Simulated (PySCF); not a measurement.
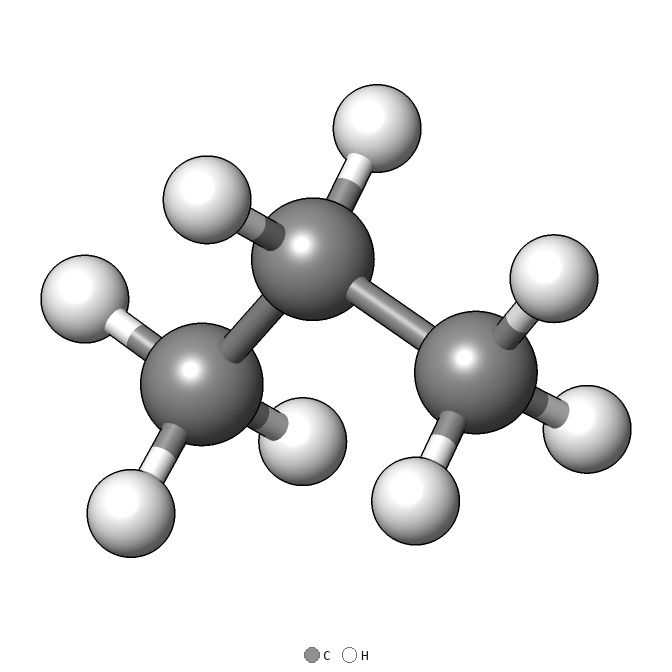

(Drawn from a calculation with PySCF.)

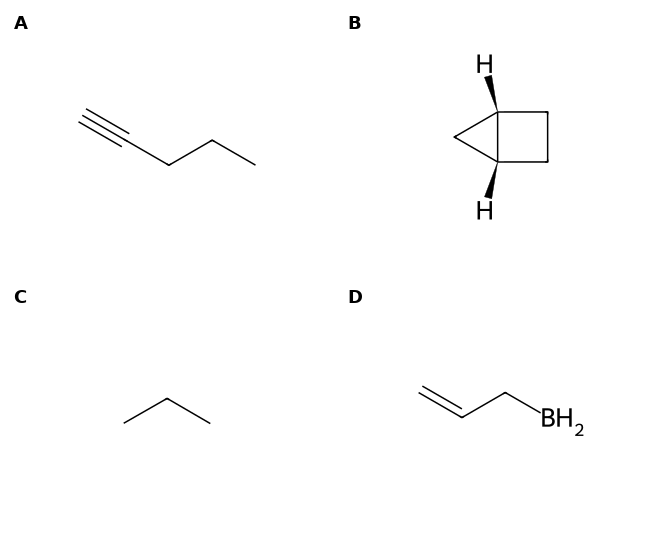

The first picture shows one of the molecules drawn in the second. Which?

C, `CCC`.

Cost: 4 timed runs behind this (inputs of 11 to 13 atoms) needed 6.5 to 29 s of wall time each, on one thread (processor not recorded).
